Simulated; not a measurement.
# Hf2NbN2: one candidate of a structure search, part 2 of 3

The task: take a trial cell of Hf2NbN2 to zero force and stress.

DFT PBE, scalar-relativistic, plane waves, PAW. The steps go on from the part before.

## 3. Coarse relaxation

File input.yaml:

```yaml
crystal:
  lattice:
    - [4.09646207, 0.0, 0.0]
    - [-2.04823103, 3.54764022, 0.0]
    - [0.0, 0.0, 5.49759945]
  atoms:
    - { symbol: Hf, position: [0.33333333, 0.66666667, 0.0] }
    - { symbol: Hf, position: [0.66666667, 0.33333333, 0.0] }
    - { symbol: Nb, position: [0.0, 0.0, 0.0] }
    - { symbol: "N", position: [0.0, 0.0, 0.70951097] }
    - { symbol: "N", position: [0.0, 0.0, 0.29048903] }
basis:
  ecutwfc: 420
kpoints:
  mp_grid: { grid: [6, 6, 4] }
hamiltonian:
  xc: pbe
scf:
  occupations: { method: gaussian, width: 0.1 }
  lower_state_search: "off"
output:
  forces: true
  stress: true
  eigenvalues: true
relax:
  adjacent_minimum: "off"
  f_tol: 0.04
  max_steps: 70
  cell: { stress_tol: 0.4 }
```

Launch:

```console
> dft run input.yaml --threads 1 --pin off --max-ram 2560MiB --backend cpu --events-out ev --progress --plain --runs-dir out
```

Standard output:

```text
Warning: RAYON_NUM_THREADS=1 ignored (pool sized by the plan → 1); use --threads N
Engine: dft, x86_64-unknown-linux-gnu
Pseudopotentials: kind: paw
Pseudopotential: Hf, paw, valence charge 26, recommended cutoff 420 eV (normal), Hf.paw
Pseudopotential: Nb, paw, valence charge 13, recommended cutoff 420 eV (normal), Nb.paw
Pseudopotential: N, paw, valence charge 5, recommended cutoff 420 eV (normal), N.paw
Functional definition: PBE
  parameter kappa = 0.804
  parameter beta = 0.06672455060314922
  exchange = pbe_x(kappa = kappa, mu = beta*pi^2/3)
  correlation = pbe_c(beta = beta)
Crystal: 5 atoms, lattice volume = 79.895 Å³
Basis set: ecut = 420 eV, 1567 PW (Γ), exchange–correlation on 60×60×80 points (8 copies of the dense FFT grid, shifted against one another)
Bands: 45, of which v1, the nominal top of the filled ones, is band 38 counted from 1 (37 counted from 0)
Symmetry: 24 space group operations
Space group: P6/mmm (ITA 191), of the structure as read, at distance tolerance 4.3e-5 Å
k-points: 21 of 144
Non-local potential: Hf, projectors of the file, l = 0: 3, l = 1: 2, l = 2: 2, l = 3: 3
Non-local potential: Nb, projectors of the file, l = 0: 3, l = 1: 2, l = 2: 2, l = 3: 1
Non-local potential: N, projectors of the file, l = 0: 2, l = 1: 2, l = 2: 1
PAW form: soft (Blöchl's): semilocal exchange-correlation on the pseudo side does not see the compensation charge
PAW one-centre angular grid: Hf, 590 points (default); XC on 64 Gauss nodes
PAW one-centre angular grid: Nb, 590 points (default); XC on 64 Gauss nodes
PAW one-centre angular grid: N, 110 points (default); XC on 64 Gauss nodes
Initial density: superposition of atomic densities (neutral atoms: chi_scale 0, normalization atom), corrected by the library's trained network
Initial wavefunctions: pseudopotential atomic-orbital guess
Functional: x = pbe(κ = 0.804, μ = 0.2195149727645171), c = pbe(β = 0.06672455060314922)
SCF iter   1: F=—  HF=-36741.712492 eV  |F-HF|=—  |Δ(HF+E_count)|=         —  Δρ=2.61e-2  dr2=2.06e-1  ethr=1.77e-3  ⟨swp⟩=7.1  Hψ=4247  notcnv=0
preconditioner: auto → LDOS  [metal: Δε(μ)=0.021 eV  Ē_g=17.128 eV  σ=0.100 eV  W_gap=0.12  n_scr=22 (ndim 8)  ℏωp=34.5 eV  f_vac=0.222  D(μ)=2.96/eV (n_scr^D=22)  β→1.0]
SCF iter   2: F=—  HF=-36741.720242 eV  |F-HF|=—  |Δ(HF+E_count)|=   7.75e-3  Δρ=3.54e-3  dr2=1.19e-2  ethr=2.74e-4  ⟨swp⟩=2.2  Hψ=1601  notcnv=0  defer=30
SCF iter   3: F=—  HF=-36741.726309 eV  |F-HF|=—  |Δ(HF+E_count)|=   6.07e-3  Δρ=1.46e-3  dr2=1.94e-3  ethr=1.58e-5  ⟨swp⟩=3.1  Hψ=1883  notcnv=0  defer=30
SCF iter   4: F=—  HF=-36741.726411 eV  |F-HF|=—  |Δ(HF+E_count)|=   1.02e-4  Δρ=4.89e-4  dr2=2.43e-4  ethr=2.59e-6  ⟨swp⟩=2.4  Hψ=1631  notcnv=0  defer=30
SCF iter   5: F=—  HF=-36741.726442 eV  |F-HF|=—  |Δ(HF+E_count)|=   3.09e-5  Δρ=1.72e-4  dr2=1.26e-5  ethr=3.24e-7  ⟨swp⟩=2.4  Hψ=1476  notcnv=0  defer=30
SCF iter   6: F=—  HF=-36741.726429 eV  |F-HF|=—  |Δ(HF+E_count)|=   1.27e-5  Δρ=4.60e-5  dr2=2.23e-6  ethr=1.68e-8  ⟨swp⟩=3.0  Hψ=1904  notcnv=0  defer=30
SCF iter   7: F=—  HF=-36741.726429 eV  |F-HF|=—  |Δ(HF+E_count)|=   3.70e-7  Δρ=2.37e-5  dr2=3.11e-7  ethr=2.98e-9  ⟨swp⟩=2.4  Hψ=1751  notcnv=0  defer=30
SCF iter   8: F=-36741.726429 eV  HF=-36741.726429 eV  |F-HF|=5.93e-8  |Δ(HF+E_count)|=   2.53e-7  Δρ=1.10e-5  dr2=5.99e-8  ethr=1.33e-10  ⟨swp⟩=14.1  Hψ=6222  notcnv=0
SCF 1 converged in 8 iterations: F = -36741.726429 eV  dr2 = 5.99e-8
relax step   1: F+E_penalty+E_count = -36741.72642901 eV  Δ(F+E_penalty+E_count) = +0.000e0 eV  max|allowed force component| = 1.454e1 eV/Å  Δτ_max = 0.0000 Å  P = +97.539 GPa  Ω = 79.895 Å³  (8 SCF iters, dr2 threshold 1.00e-7 eV, accepted)
Crystal: 5 atoms, lattice volume = 89.453 Å³
Basis set: ecut = 420 eV, 1729 PW (Γ), exchange–correlation on 60×60×80 points (8 copies of the dense FFT grid, shifted against one another)
Initial density: handed on by an earlier stage of this run
Initial wavefunctions: those handed on with the density
iter 1 solved again at ethr=2.28e-3 eV; its pass at ethr=3.10e-3 eV (dr2=1.71e0 eV) is discarded
SCF iter   1: F=—  HF=-36748.692398 eV  |F-HF|=—  |Δ(HF+E_count)|=         —  Δρ=2.36e-2  dr2=1.73e0  ethr=2.28e-3  ⟨swp⟩=1.0  Hψ=4732  notcnv=0
preconditioner: auto → LDOS  [metal: Δε(μ)=0.020 eV  Ē_g=16.420 eV  σ=0.100 eV  W_gap=0.11  n_scr=22 (ndim 8)  ℏωp=32.6 eV  f_vac=0.265  D(μ)=3.67/eV (n_scr^D=22)  β→1.0]
SCF iter   2: F=—  HF=-36748.382280 eV  |F-HF|=—  |Δ(HF+E_count)|=   3.10e-1  Δρ=1.57e-2  dr2=3.02e-1  ethr=2.28e-3  ⟨swp⟩=2.8  Hψ=1405  notcnv=0  defer=1
SCF iter   3: F=—  HF=-36748.352761 eV  |F-HF|=—  |Δ(HF+E_count)|=   2.95e-2  Δρ=7.78e-3  dr2=7.78e-2  ethr=4.03e-4  ⟨swp⟩=2.1  Hψ=1895  notcnv=0  defer=29
SCF iter   4: F=—  HF=-36748.337405 eV  |F-HF|=—  |Δ(HF+E_count)|=   1.54e-2  Δρ=2.24e-3  dr2=8.57e-3  ethr=1.04e-4  ⟨swp⟩=2.0  Hψ=1503  notcnv=0  defer=29
SCF iter   5: F=—  HF=-36748.336940 eV  |F-HF|=—  |Δ(HF+E_count)|=   4.65e-4  Δρ=7.57e-4  dr2=9.22e-4  ethr=1.14e-5  ⟨swp⟩=2.0  Hψ=1420  notcnv=0  defer=29
SCF iter   6: F=—  HF=-36748.337020 eV  |F-HF|=—  |Δ(HF+E_count)|=   8.01e-5  Δρ=3.21e-4  dr2=1.79e-4  ethr=1.23e-6  ⟨swp⟩=2.0  Hψ=1542  notcnv=0  defer=29
SCF iter   7: F=—  HF=-36748.337139 eV  |F-HF|=—  |Δ(HF+E_count)|=   1.19e-4  Δρ=1.18e-4  dr2=7.77e-6  ethr=2.39e-7  ⟨swp⟩=2.0  Hψ=1574  notcnv=0  defer=29
SCF iter   8: F=—  HF=-36748.337149 eV  |F-HF|=—  |Δ(HF+E_count)|=   1.00e-5  Δρ=3.45e-5  dr2=8.56e-7  ethr=1.04e-8  ⟨swp⟩=2.0  Hψ=1710  notcnv=0  defer=29
SCF iter   9: F=-36748.337149 eV  HF=-36748.337149 eV  |F-HF|=7.50e-8  |Δ(HF+E_count)|=   3.98e-7  Δρ=1.06e-5  dr2=5.08e-8  ethr=6.67e-10  ⟨swp⟩=10.2  Hψ=4446  notcnv=0
SCF 2 converged in 9 iterations: F = -36748.337149 eV  dr2 = 5.08e-8
relax step   2: F+E_penalty+E_count = -36748.33714911 eV  Δ(F+E_penalty+E_count) = -6.611e0 eV  max|allowed force component| = 8.089e0 eV/Å  Δτ_max = 0.0917 Å  P = +53.990 GPa  Ω = 89.453 Å³  energy of the carried Pulay correction = -1.795e-2 eV  (9 SCF iters, dr2 threshold 5.00e-7 eV, accepted)
Crystal: 5 atoms, lattice volume = 98.562 Å³
Basis set: ecut = 420 eV, 1897 PW (Γ), exchange–correlation on 60×60×80 points (8 copies of the dense FFT grid, shifted against one another)
iter 1 solved again at ethr=1.07e-3 eV; its pass at ethr=3.10e-3 eV (dr2=8.02e-1 eV) is discarded
SCF iter   1: F=—  HF=-36752.335225 eV  |F-HF|=—  |Δ(HF+E_count)|=         —  Δρ=2.00e-2  dr2=8.02e-1  ethr=1.07e-3  ⟨swp⟩=1.0  Hψ=5139  notcnv=0
preconditioner: auto → LDOS  [metal: Δε(μ)=0.004 eV  Ē_g=16.198 eV  σ=0.100 eV  W_gap=0.02  n_scr=22 (ndim 8)  ℏωp=31.1 eV  f_vac=0.256  D(μ)=5.53/eV (n_scr^D=52)  β→1.0]
SCF iter   2: F=—  HF=-36752.176716 eV  |F-HF|=—  |Δ(HF+E_count)|=   1.59e-1  Δρ=1.00e-2  dr2=8.51e-2  ethr=1.07e-3  ⟨swp⟩=2.4  Hψ=1650  notcnv=0
SCF iter   3: F=—  HF=-36752.175922 eV  |F-HF|=—  |Δ(HF+E_count)|=   7.95e-4  Δρ=4.39e-3  dr2=2.10e-2  ethr=1.13e-4  ⟨swp⟩=2.0  Hψ=1904  notcnv=0  defer=29
SCF iter   4: F=—  HF=-36752.175904 eV  |F-HF|=—  |Δ(HF+E_count)|=   1.76e-5  Δρ=1.44e-3  dr2=4.52e-3  ethr=2.80e-5  ⟨swp⟩=2.0  Hψ=1449  notcnv=0  defer=29
SCF iter   5: F=—  HF=-36752.175602 eV  |F-HF|=—  |Δ(HF+E_count)|=   3.02e-4  Δρ=6.37e-4  dr2=7.88e-4  ethr=6.03e-6  ⟨swp⟩=2.0  Hψ=1538  notcnv=0  defer=29
SCF iter   6: F=—  HF=-36752.175459 eV  |F-HF|=—  |Δ(HF+E_count)|=   1.43e-4  Δρ=2.14e-4  dr2=9.77e-5  ethr=1.05e-6  ⟨swp⟩=2.0  Hψ=1450  notcnv=0  defer=29
SCF iter   7: F=—  HF=-36752.175343 eV  |F-HF|=—  |Δ(HF+E_count)|=   1.16e-4  Δρ=6.40e-5  dr2=3.55e-6  ethr=1.30e-7  ⟨swp⟩=2.0  Hψ=1655  notcnv=0  defer=29
SCF iter   8: F=—  HF=-36752.175347 eV  |F-HF|=—  |Δ(HF+E_count)|=   3.97e-6  Δρ=2.37e-5  dr2=6.87e-7  ethr=6.67e-10  ⟨swp⟩=10.1  Hψ=4959  notcnv=0
SCF iter   9: F=-36752.175347 eV  HF=-36752.175347 eV  |F-HF|=1.23e-8  |Δ(HF+E_count)|=   1.81e-7  Δρ=7.10e-6  dr2=4.63e-8  ethr=6.67e-10  ⟨swp⟩=4.6  Hψ=3540  notcnv=0
SCF 3 converged in 9 iterations: F = -36752.175347 eV  dr2 = 4.63e-8
relax step   3: F+E_penalty+E_count = -36752.17534748 eV  Δ(F+E_penalty+E_count) = -3.838e0 eV  max|allowed force component| = 3.496e0 eV/Å  Δτ_max = 0.1170 Å  P = +24.552 GPa  Ω = 98.562 Å³  energy of the carried Pulay correction = -3.329e-2 eV  (9 SCF iters, dr2 threshold 5.00e-7 eV, accepted)
[... from here on, the SCF cycles and remarks between the steps are left out ...]
relax step   4: F+E_penalty+E_count = -36755.30387987 eV  Δ(F+E_penalty+E_count) = -3.129e0 eV  max|allowed force component| = 6.978e0 eV/Å  Δτ_max = 0.1464 Å  P = +8.327 GPa  Ω = 103.370 Å³  energy of the carried Pulay correction = -4.078e-2 eV  (8 SCF iters, dr2 threshold 5.00e-7 eV, accepted)
relax step   5: F+E_penalty+E_count = -36757.81868409 eV  Δ(F+E_penalty+E_count) = -2.515e0 eV  max|allowed force component| = 5.130e-1 eV/Å  Δτ_max = 0.1810 Å  P = +12.921 GPa  Ω = 101.946 Å³  energy of the carried Pulay correction = -3.860e-2 eV  (8 SCF iters, dr2 threshold 5.00e-7 eV, accepted)
relax step   6: F+E_penalty+E_count = -36758.03880530 eV  Δ(F+E_penalty+E_count) = -2.201e-1 eV  max|allowed force component| = 2.988e0 eV/Å  Δτ_max = 0.0178 Å  P = +4.502 GPa  Ω = 107.049 Å³  energy of the carried Pulay correction = -4.625e-2 eV  (8 SCF iters, dr2 threshold 5.00e-7 eV, accepted)
relax step   7: F+E_penalty+E_count = -36758.20317824 eV  Δ(F+E_penalty+E_count) = -1.644e-1 eV  max|allowed force component| = 1.983e-2 eV/Å  Δτ_max = 0.0364 Å  P = -0.644 GPa  Ω = 113.246 Å³  energy of the carried Pulay correction = -5.501e-2 eV  (8 SCF iters, dr2 threshold 5.00e-7 eV, accepted)
relax step   8: F+E_penalty+E_count = -36758.20673055 eV  Δ(F+E_penalty+E_count) = -3.552e-3 eV  max|allowed force component| = 2.083e-2 eV/Å  Δτ_max = 0.0009 Å  P = -0.052 GPa  Ω = 112.674 Å³  energy of the carried Pulay correction = -5.423e-2 eV  (6 SCF iters, dr2 threshold 5.00e-7 eV, accepted)
relax step   9: F+E_penalty+E_count = -36758.66908296 eV  Δ(F+E_penalty+E_count) = -4.624e-1 eV  max|allowed force component| = 1.017e-1 eV/Å  Δτ_max = 0.0000 Å  P = +4.091 GPa  Ω = 112.674 Å³  stress off target by 5.72e0 GPa  SCF on the basis re-selected at this cell (its energy is not comparable with the rows above)  (9 SCF iters)
relax step  10: F+E_penalty+E_count = -36758.76231269 eV  Δ(F+E_penalty+E_count) = -9.323e-2 eV  max|allowed force component| = 7.757e-2 eV/Å  Δτ_max = 0.0010 Å  P = +1.256 GPa  Ω = 116.957 Å³  energy of the carried Pulay correction = -6.212e-3 eV  (8 SCF iters, dr2 threshold 5.00e-7 eV, accepted)
relax step  11: F+E_penalty+E_count = -36758.77094182 eV  Δ(F+E_penalty+E_count) = -8.629e-3 eV  max|allowed force component| = 4.289e-3 eV/Å  Δτ_max = 0.0005 Å  P = +0.162 GPa  Ω = 118.961 Å³  energy of the carried Pulay correction = -9.653e-3 eV  (7 SCF iters, dr2 threshold 5.00e-7 eV, accepted)
iter 1 solved again at ethr=3.24e-8 eV; its pass at ethr=3.10e-3 eV (dr2=2.43e-5 eV) is discarded
SCF iter   1: F=—  HF=-36758.781404 eV  |F-HF|=—  |Δ(HF+E_count)|=         —  Δρ=2.45e-4  dr2=1.49e-5  ethr=3.24e-8  ⟨swp⟩=3.7  Hψ=6306  notcnv=0
preconditioner: auto → LDOS  [metal: Δε(μ)=0.045 eV  Ē_g=16.344 eV  σ=0.100 eV  W_gap=0.25  n_scr=28 (ndim 8)  ℏωp=28.3 eV  f_vac=0.213  D(μ)=7.85/eV (n_scr^D=82)  β→1.0]
SCF iter   2: F=—  HF=-36758.781376 eV  |F-HF|=—  |Δ(HF+E_count)|=   2.78e-5  Δρ=7.22e-5  dr2=5.74e-6  ethr=1.99e-8  ⟨swp⟩=2.1  Hψ=1744  notcnv=0
SCF iter   3: F=—  HF=-36758.781376 eV  |F-HF|=—  |Δ(HF+E_count)|=   3.29e-7  Δρ=3.08e-5  dr2=1.05e-6  ethr=7.65e-9  ⟨swp⟩=2.2  Hψ=1814  notcnv=0
SCF iter   4: F=—  HF=-36758.781376 eV  |F-HF|=—  |Δ(HF+E_count)|=   5.12e-7  Δρ=8.76e-6  dr2=7.49e-8  ethr=1.40e-9  ⟨swp⟩=2.0  Hψ=1735  notcnv=0
SCF iter   5: F=—  HF=-36758.781376 eV  |F-HF|=—  |Δ(HF+E_count)|=   1.07e-7  Δρ=2.71e-6  dr2=1.88e-8  ethr=9.99e-11  ⟨swp⟩=2.0  Hψ=1491  notcnv=0
SCF iter   6: F=—  HF=-36758.781376 eV  |F-HF|=—  |Δ(HF+E_count)|=   1.72e-8  Δρ=1.16e-6  dr2=5.05e-9  ethr=2.51e-11  ⟨swp⟩=2.0  Hψ=1156  notcnv=0
SCF iter   7: F=-36758.781376 eV  HF=-36758.781376 eV  |F-HF|=2.91e-11  |Δ(HF+E_count)|=   5.05e-9  Δρ=3.21e-7  dr2=2.07e-10  ethr=4.27e-12  ⟨swp⟩=4.6  Hψ=3528  notcnv=0
SCF 12 converged in 7 iterations: F = -36758.781376 eV  dr2 = 2.07e-10
relax step  12: F+E_penalty+E_count = -36758.78137577 eV  Δ(F+E_penalty+E_count) = -1.043e-2 eV  max|allowed force component| = 1.658e-3 eV/Å  Δτ_max = 0.0000 Å  P = +0.172 GPa  Ω = 118.961 Å³  stress off target by 2.68e-1 GPa  SCF on the basis re-selected at this cell (its energy is not comparable with the rows above)  (7 SCF iters)
basis re-selected at this cell: Δ(F+E_penalty+E_count) = -1.043e-2 eV, ΔP = +0.010 GPa vs the last step (what re-selecting the basis moved, of the pressure what is left beyond the Pulay correction that the steps carried, after the strain that the cell walked since its last selection, with what the two solves' SCF thresholds leave and, on support functions, any second-order correction that the steps lacked; it is no measure of the basis error at this ecutwfc). This SCF's stress stands 2.68e-1 GPa from its target on what of the cell is left free (relax.cell.stress_tol is 4.00e-1 GPa) and its largest allowed force component is 1.66e-3 eV/Å (relax.f_tol is 4.00e-2 eV/Å): within both
SCF converged after 7 iterations
Free energy (F): -36758.781376 eV
Harris-Foulkes:  -36758.781376 eV  (|F-HF|=2.91e-11)
Internal energy: -36758.742107 eV  (E = F + TS)
E sigma→0 (E₀):  -36758.761742 eV
Entropy (-TS):   -0.039268 eV (-7.854 meV/atom)
Fermi energy:    10.327532 eV
--- Per-component energies (eV) ---
  E_band       = -612.920461
  E_kinetic    = 1501.814853
  E_local      = -17023.186675  (includes V_loc(G=0)·N_el)
  E_nonlocal   = -2274.639643
  E_hartree    = 7688.643204
  E_xc         = -890.694503
  E_vxc        = -890.795946  (∫ρ·V_xc dr)
  E_paw        = -17184.035223  (= ΣΔE_a)
  E_vpaw       = 2696.599284  (= ΣTr[D̂ρ^β])
  E_aug_tail   = 0.000193  (compensation charges beyond the density's cutoff)
  E_ewald      = -8576.644314
  E_smearing   = -0.039268  (= −TS)
  E_closure    = -0.000000  (closes the sum)
  Σ components = -36758.781376   (vs F -36758.781376, Δ=0.00e0)
--- Forces (eV/Å), atoms counted from 1 ---
  atom   1  Hf     0.00000000    -0.00000000    -0.00000000
  atom   2  Hf     0.00000000     0.00000000     0.00000000
  atom   3  Nb    -0.00000000    -0.00000000     0.00000000
  atom   4  N      0.00000000     0.00000000     0.00165761
  atom   5  N     -0.00000000    -0.00000000    -0.00165761
  max |Σ_I F_I| component: 1.39e-17 eV/Å
--- Stress (GPa, compression-positive) ---
        0.268093      -0.000000       0.000000
        0.000000       0.268093       0.000000
        0.000000       0.000000      -0.019153
  P = ⅓ Tr σ = 0.1723 GPa (1.723 kbar)
--- Band table (eV; the first three rows and the last of 21) ---
  k-point 0: bands = ["-52.0271", "-51.9441", "-44.0819", "-20.9513", "-20.8652", "-20.8652", "-20.7919", "-20.6139", "-20.6139", "-20.4445", "-19.8387", "-19.8387", "-12.1697", "-2.0521", "-2.0273", "-2.0273", "-2.0159", "-1.9971", "-1.9971", "-1.9567", "-1.9567", "-1.9448", "-1.9448", "-1.9320", "-1.9236", "-1.8447", "-1.8412", "0.3461", "2.0263", "3.6730", "3.6730", "5.1829", "8.7577", "8.7577", "9.8850", "10.0234", "10.0234", "10.5100", "10.5100", "10.6623", "10.6623", "11.5866", "11.5866", "12.2453", "12.8891"]
  k-point 1: bands = ["-52.0271", "-51.9441", "-44.0819", "-20.9520", "-20.8652", "-20.8652", "-20.7921", "-20.6139", "-20.6139", "-20.4495", "-19.8386", "-19.8386", "-12.1265", "-2.0521", "-2.0273", "-2.0273", "-2.0160", "-1.9970", "-1.9970", "-1.9567", "-1.9567", "-1.9449", "-1.9449", "-1.9320", "-1.9236", "-1.8447", "-1.8412", "-0.4765", "3.0852", "3.5704", "3.5704", "5.2225", "9.2685", "9.2685", "10.0493", "10.0493", "10.1348", "10.4141", "10.4141", "10.6974", "10.6974", "11.5913", "11.5913", "12.0790", "12.5040"]
  k-point 2: bands = ["-52.0271", "-51.9441", "-44.0819", "-20.9526", "-20.8652", "-20.8652", "-20.7923", "-20.6138", "-20.6138", "-20.4545", "-19.8386", "-19.8386", "-12.0827", "-2.0520", "-2.0272", "-2.0272", "-2.0161", "-1.9970", "-1.9970", "-1.9568", "-1.9568", "-1.9450", "-1.9450", "-1.9320", "-1.9236", "-1.8447", "-1.8412", "-0.9807", "3.4759", "3.4759", "3.8702", "5.2379", "9.9052", "9.9052", "10.0936", "10.0936", "10.3036", "10.3036", "10.7980", "10.8376", "10.8376", "11.0196", "11.5955", "11.5955", "12.5251"]
  k-point 20: bands = ["-51.9856", "-51.9856", "-44.0832", "-20.9341", "-20.8634", "-20.8634", "-20.7679", "-20.7679", "-20.4747", "-20.2137", "-19.9753", "-19.9753", "-12.0806", "-2.0372", "-2.0372", "-2.0319", "-2.0152", "-2.0152", "-1.9926", "-1.9696", "-1.9474", "-1.9474", "-1.9297", "-1.8851", "-1.8851", "-1.8824", "-1.8824", "-0.9411", "3.3724", "3.3724", "3.8995", "7.2663", "7.2663", "7.9514", "9.8624", "9.9041", "9.9041", "9.9348", "9.9348", "11.3000", "12.2437", "12.2437", "12.9120", "12.9120", "13.2080"]
--- Relaxed structure (10 steps of the walk, 10 accepted, 2 SCFs on fresh bases) ---
  F+E_penalty+E_count = -36758.78137577 eV   max|allowed force component| = 1.658e-3 eV/Å   (the final SCF, on the basis selected at the relaxed cell)
  cell:  # Å, volume = 118.9607 Å³
    - [5.0677719522270515, -3.5712272000138865e-9, 0.0]
    - [-2.533885973020752, 4.3888192530004995, 0.0]
    - [0.0, 0.0, 5.348583274542498]
  atoms:
    - { symbol: Hf, position: [0.3333333333333333, 0.6666666666666666, 3.7865038915706547e-19] }
    - { symbol: Hf, position: [0.6666666666666666, 0.33333333333333326, 3.7865038915706547e-19] }
    - { symbol: Nb, position: [1.0944343540809121e-35, 1.443711771128639e-34, 3.7865038915706547e-19] }
    - { symbol: N, position: [-7.478341341268807e-35, 8.506476420026406e-35, 0.6085287261993076] }
    - { symbol: N, position: [-3.1502608995720495e-35, -1.552711161765128e-34, 0.39147127380069235] }
```

It took 68 s on 1 thread of Intel Xeon at 2.70GHz, shared host; peak memory 0.47 GiB.

Step by step:

```
step  energy from step 1 (eV/cell)  largest force component (eV/Å)  pressure (GPa)  volume (Å³)
   1                        0.0000                         14.5450           97.54        79.90
   2                       -6.6107                          8.0892           53.99        89.45
   3                      -10.4489                          3.4957           24.55        98.56
   4                      -13.5775                          6.9779            8.33       103.37
   5                      -16.0923                          0.5130           12.92       101.95
   6                      -16.3124                          2.9885            4.50       107.05
   7                      -16.4767                          0.0198           -0.64       113.25
   8                      -16.4803                          0.0208           -0.05       112.67
   9                      -16.9427                          0.1017            4.09       112.67
  10                      -17.0359                          0.0776            1.26       116.96
  11                      -17.0445                          0.0043            0.16       118.96
  12                      -17.0549                          0.0017            0.17       118.96
```

Step 1 is the start. Steps 9, 12 each repeat the geometry before them on a plane-wave basis chosen anew, so the energy can jump there without any move.

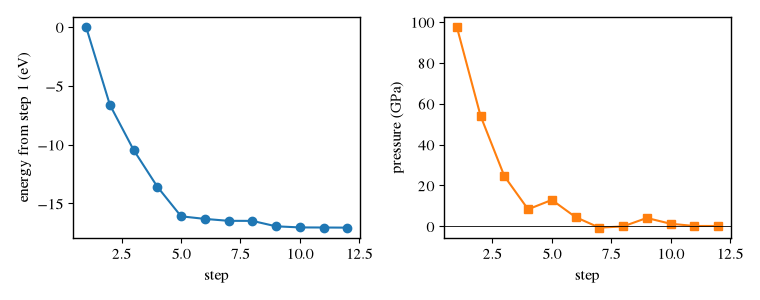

Energy and pressure along the relaxation.

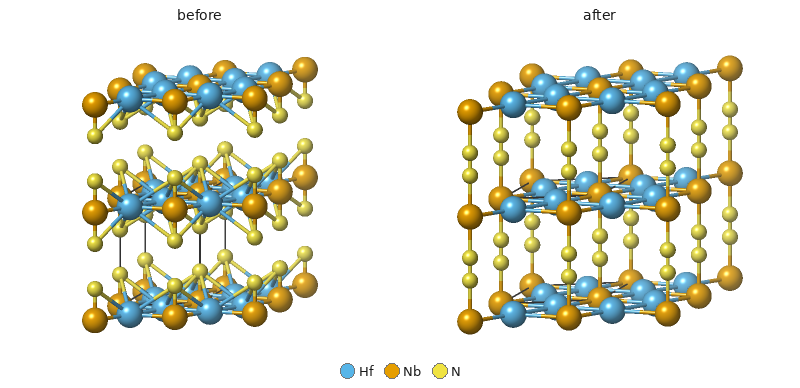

The structure before (left) and after (right) the relaxation, drawn at the same scale.

|  | before | after | change |
| --- | --- | --- | --- |
| a (Å) | 4.096 | 5.068 | +23.7 % |
| b (Å) | 4.096 | 5.068 | +23.7 % |
| c (Å) | 5.498 | 5.349 | -2.7 % |
| volume (Å³/atom) | 15.98 | 23.79 | +48.9 % |
| shortest distance (Å) | 1.597 | 1.161 | -27.3 % |
| space group (0.01 Å) | P6/mmm | P6/mmm | same |

Forces and stress were held to the start's 24 operations: a distortion of lower symmetry was not tested.

(Part 2 of 3 ends here.)
